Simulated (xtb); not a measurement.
**Property calculation, with input and output: CH8N2Si**

- system: CH8N2Si, SMILES C[SiH](N)N
- method: GFN2-xTB (xtb 6.7.1 later snapshot)

The geometry comes from this level: PBE0-D4/def2-TZVP.

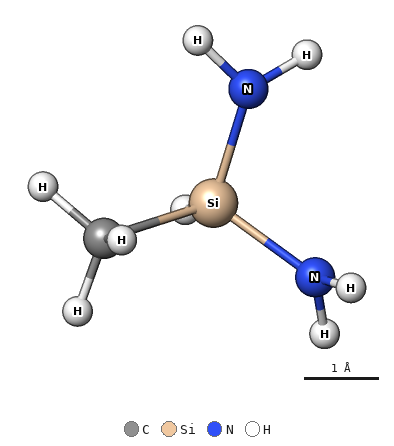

The structure as given in the input (ball-and-stick view, seen at a tilt). Bond lengths as drawn: C–H 1.09 Å, C–Si 1.87 Å, H–N 1.01 Å, H–Si 1.50 Å and N–Si 1.71 to 1.72 Å.

### Input (geom.xyz)
```
12

C     -0.81640     1.26040    -0.46460
Si    -0.14230    -0.28600     0.33750
N      1.33940    -0.14860     1.18780
N      0.12380    -1.39900    -0.94210
H     -0.11440     1.66190    -1.20020
H     -0.99850     2.03190     0.28780
H     -1.76560     1.06490    -0.97280
H     -1.10670    -0.71340     1.39780
H      2.18960     0.13410     0.72890
H      1.35160     0.06100     2.17120
H     -0.47830    -1.40720    -1.74850
H      0.49480    -2.31500    -0.74890
```

### File xtb.inp
```
$scc
   temp=300
$end
```

Machine: 1 thread of Arm Neoverse V2, 24 GiB of memory available, shared host.

Launched with:
```bash
xtb geom.xyz --etemp 300 -I xtb.inp --gfn 2 --fod --parallel 1 | tee run.log
```

### Output
```
* xtb version 6.7.1
   ID    Z sym.   atoms
    1    6 C      1
    2   14 Si     2
    3    7 N      3, 4
    4    1 H      5-12

           -------------------------------------------------
          |                Calculation Setup                |
           -------------------------------------------------

          program call               : xtb geom.xyz --etemp 300 -I xtb.inp --gfn 2 --fod --parallel 1
          coordinate file            : geom.xyz
          omp threads                :                     1

           -------------------------------------------------
          |                 G F N 2 - x T B                 |
           -------------------------------------------------

      * Hamiltonian:
        H0-scaling (s, p, d)           1.850000    2.230000    2.230000
        zeta-weighting                 0.500000
      * Dispersion:
        s8                             2.700000
        a1                             0.520000
        a2                             5.000000
        s9                             5.000000
      * Repulsion:
        kExp                           1.500000    1.000000
        rExp                           1.000000
      * Coulomb:
        alpha                          2.000000
        third order                    shell-resolved
        anisotropic                    true
        a3                             3.000000
        a5                             4.000000
        cn-shift                       1.200000
        cn-exp                         4.000000
        max-rad                        5.000000

          ...................................................
          :                      SETUP                      :
          :.................................................:
          :  # basis functions                  30          :
          :  # atomic orbitals                  29          :
          :  # shells                           17          :
          :  # electrons                        26          :
          :  max. iterations                   250          :
          :  Hamiltonian                  GFN2-xTB          :
          :  restarted?                      false          :
          :  GBSA solvation                  false          :
          :  PC potential                    false          :
          :  electronic temp.          300.0000000     K    :
          :  accuracy                    1.0000000          :
          :  -> integral cutoff          0.2500000E+02      :
          :  -> integral neglect         0.1000000E-07      :
          :  -> SCF convergence          0.1000000E-05 Eh   :
          :  -> wf. convergence          0.1000000E-03 e    :
          :  Broyden damping             0.4000000          :
          :  net charge                          0          :
          :  unpaired electrons                  0          :
          ...................................................

 iter      E             dE          RMSdq      gap      omega  full diag
   1    -13.9606375 -0.139606E+02  0.475E+00    6.62       0.0  T
   2    -13.9919152 -0.312778E-01  0.258E+00    6.73       1.0  T
   3    -13.9940916 -0.217633E-02  0.142E+00    6.89       1.0  T
   4    -13.9935646  0.526996E-03  0.502E-01    6.67       1.0  T
   5    -13.9940886 -0.524045E-03  0.373E-01    6.87       1.0  T
   6    -13.9946691 -0.580455E-03  0.781E-02    6.76       1.0  T
   7    -13.9946701 -0.985169E-06  0.345E-02    6.77       1.0  T
   8    -13.9946710 -0.890623E-06  0.114E-02    6.77       2.5  T
   9    -13.9946715 -0.518883E-06  0.410E-03    6.76       7.0  T
  10    -13.9946716 -0.883575E-07  0.837E-04    6.76      34.5  T
  11    -13.9946716 -0.295419E-08  0.292E-04    6.76      99.0  T

   *** convergence criteria satisfied after 11 iterations ***

         #    Occupation            Energy/Eh            Energy/eV
      -------------------------------------------------------------
         1        2.0000           -0.7134199             -19.4131
       ...           ...                  ...                  ...
         7        2.0000           -0.4541378             -12.3577
         8        2.0000           -0.4516703             -12.2906
         9        2.0000           -0.4407879             -11.9945
        10        2.0000           -0.4262917             -11.6000
        11        2.0000           -0.3969963             -10.8028
        12        2.0000           -0.3706813             -10.0868
        13        2.0000           -0.3628978              -9.8750 (HOMO)
        14                         -0.1143030              -3.1103 (LUMO)
        15                         -0.1113930              -3.0312
        16                         -0.0898600              -2.4452
        17                          0.0227428               0.6189
        18                          0.0371456               1.0108
       ...                                ...                  ...
        29                          0.7196750              19.5834
      -------------------------------------------------------------
                  HL-Gap            0.2485948 Eh            6.7646 eV
             Fermi-level           -0.2386004 Eh           -6.4926 eV

 SCC (total)                   0 d,  0 h,  0 min,  0.004 sec
 SCC setup                      ...        0 min,  0.000 sec (  1.511%)
 Dispersion                     ...        0 min,  0.000 sec (  1.368%)
 classical contributions        ...        0 min,  0.000 sec (  0.181%)
 integral evaluation            ...        0 min,  0.000 sec ( 12.730%)
 iterations                     ...        0 min,  0.002 sec ( 56.132%)
 molecular gradient             ...        0 min,  0.001 sec ( 26.506%)
 printout                       ...        0 min,  0.000 sec (  1.317%)

         :::::::::::::::::::::::::::::::::::::::::::::::::::::
         ::                     SUMMARY                     ::
         :::::::::::::::::::::::::::::::::::::::::::::::::::::
         :: total energy             -13.811418757613 Eh    ::
         :: gradient norm              0.026739073701 Eh/a0 ::
         :: HOMO-LUMO gap              6.764608565212 eV    ::
         ::.................................................::
         :: SCC energy               -13.994660121645 Eh    ::
         :: -> isotropic ES            0.039355133076 Eh    ::
         :: -> anisotropic ES          0.008532862610 Eh    ::
         :: -> anisotropic XC          0.005764828673 Eh    ::
         :: -> dispersion             -0.006185961203 Eh    ::
         :: repulsion energy           0.183241364032 Eh    ::
         :: add. restraining           0.000000000000 Eh    ::
         :: total charge              -0.000000000000 e     ::
         :::::::::::::::::::::::::::::::::::::::::::::::::::::

           -------------------------------------------------
          |                Property Printout                |
           -------------------------------------------------

    * Orbital Energies and Occupations

         #    Occupation            Energy/Eh            Energy/eV
      -------------------------------------------------------------
         1        2.0000           -0.7134199             -19.4131
         2        2.0000           -0.5739789             -15.6188
         3        2.0000           -0.5635819             -15.3358
         4        2.0000           -0.5392367             -14.6734
         5        2.0000           -0.5012521             -13.6398
         6        2.0000           -0.4993406             -13.5877
         7        2.0000           -0.4541378             -12.3577
         8        2.0000           -0.4516703             -12.2906
         9        2.0000           -0.4407879             -11.9945
        10        2.0000           -0.4262917             -11.6000
        11        2.0000           -0.3969963             -10.8028
        12        2.0000           -0.3706813             -10.0868
        13        2.0000           -0.3628978              -9.8750 (HOMO)
        14                         -0.1143030              -3.1103 (LUMO)
        15                         -0.1113930              -3.0312
        16                         -0.0898600              -2.4452
        17                          0.0227428               0.6189
        18                          0.0371456               1.0108
        19                          0.0569528               1.5498
        20                          0.1304449               3.5496
        21                          0.1969403               5.3590
        22                          0.2277929               6.1986
        23                          0.2379201               6.4741
        24                          0.2564740               6.9790
       ...                                ...                  ...
        29                          0.7196750              19.5834
      -------------------------------------------------------------
                  HL-Gap            0.2485948 Eh            6.7646 eV
             Fermi-level           -0.2386004 Eh           -6.4926 eV

     #   Z          covCN         q      C6AA      α(0)
     1   6          3.651    -0.198    24.777     7.149
     2  14          3.429     0.493   104.620    20.009
     3   7          2.541    -0.413    30.781     8.240
     4   7          2.541    -0.400    30.405     8.189
     5   1          0.924     0.019     2.755     2.596
     6   1          0.924     0.010     2.894     2.660
     7   1          0.924     0.010     2.887     2.657
     8   1          0.908    -0.108     5.858     3.786
     9   1          0.861     0.150     1.398     1.852
    10   1          0.861     0.145     1.439     1.879
    11   1          0.861     0.148     1.418     1.865
    12   1          0.861     0.146     1.430     1.873

 Mol. C6AA /au·bohr⁶  :       1459.731008
 Mol. C8AA /au·bohr⁸  :      42332.976112
 Mol. α(0) /au        :         62.755294

NFOD :     0.0000

 Loewdin FODpop      n(s)   n(p)   n(d)
     1      0.0000   0.000  0.000  0.000
     2      0.0000   0.000  0.000  0.000
     3      0.0000   0.000  0.000  0.000
     4      0.0000   0.000  0.000  0.000
     5      0.0000   0.000  0.000  0.000
     6      0.0000   0.000  0.000  0.000
     7      0.0000   0.000  0.000  0.000
     8      0.0000   0.000  0.000  0.000
     9      0.0000   0.000  0.000  0.000
    10      0.0000   0.000  0.000  0.000
    11      0.0000   0.000  0.000  0.000
    12      0.0000   0.000  0.000  0.000

Wiberg/Mayer (AO) data.
largest (>0.10) Wiberg bond orders for each atom

 ---------------------------------------------------------------------------
     #   Z sym  total        # sym  WBO       # sym  WBO       # sym  WBO
 ---------------------------------------------------------------------------
     1   6      3.974 --     6      0.999     7      0.998     5      0.993
                             2      0.863
     2  14      4.007 --     4      1.142     3      1.118     8      0.867
                             1      0.863
     3   7      3.182 --     2      1.118    10      0.974     9      0.968
     4   7      3.207 --     2      1.142    11      0.972    12      0.972
     5   1      1.000 --     1      0.993
     6   1      1.000 --     1      0.999
     7   1      1.000 --     1      0.998
     8   1      0.988 --     2      0.867
     9   1      0.977 --     3      0.968
    10   1      0.979 --     3      0.974
    11   1      0.978 --     4      0.972
    12   1      0.979 --     4      0.972
 ---------------------------------------------------------------------------

Topologies differ in total number of bonds
Writing topology from bond orders to xtbtopo.mol

molecular dipole:
                 x           y           z       tot (Debye)
 q only:        0.197      -0.279       0.038
   full:        0.148      -0.030      -0.120       0.490
molecular quadrupole (traceless):
                xx          xy          yy          xz          yz          zz
 q only:       -0.117       1.266      -0.309       1.114       1.767       0.426
  q+dip:       -0.124       1.897      -0.535       1.795       2.765       0.659
   full:       -0.402       1.715       0.057       2.645       2.884       0.345

 cube_pthr     :   0.050
 cube_step     :   0.400
 cube_boundoffset     :   3.000
 non-zero P (%):   0.000   nmat:       0
 Grid Boundaries (x y z) :
   7.1377443224689161        6.8397345126162730        7.1029733617758994
  -6.3365004456298504       -7.3747159784963197       -6.3041861288988397
 Total # of points       41616
 writing fod.cub
 N    (numint) :  0.000
cpu  time for cube

           -------------------------------------------------
          | TOTAL ENERGY              -13.811418757613 Eh   |
          | GRADIENT NORM               0.026739073701 Eh/α |
          | HOMO-LUMO GAP               6.764608565212 eV   |
           -------------------------------------------------

------------------------------------------------------------------------
------------------------------------------------------------------------
 total:
 *  cpu-time:     0 d,  0 h,  0 min,  0.026 sec
 * ratio c/w:     1.000 speedup
 SCF:
 *  cpu-time:     0 d,  0 h,  0 min,  0.004 sec
 * ratio c/w:     1.000 speedup
```

### File fod
```
0.00000000
    0.00000000
    0.00000000
    0.00000000
    0.00000000
    0.00000000
    0.00000000
    0.00000000
    0.00000000
    0.00000000
    0.00000000
    0.00000000
```

### Standard error
```
normal termination of xtb
```

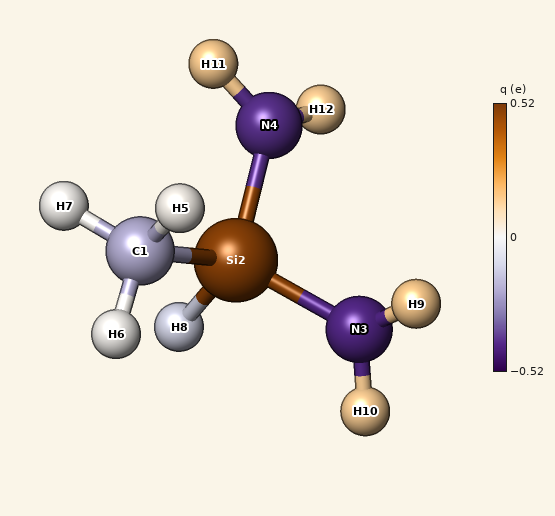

Mulliken charges, as the colour of each atom (ball-and-stick view, seen at a tilt; atoms are numbered from 1 in the order of the input). By element: C −0.20, Si +0.49, N −0.41 to −0.40 and H −0.11 to +0.15 e.

### Key numbers

| quantity | value |
| --- | --- |
| outcome | converged |
| electrons treated | 26 |
| total energy | −13.811419 hartree |
| dispersion energy | −0.006186 hartree |
| basis functions | 30 |
| HOMO | −9.88 eV |
| LUMO | −3.11 eV |
| dipole moment | 0.49 D |
| peak memory | 0.077 GiB |
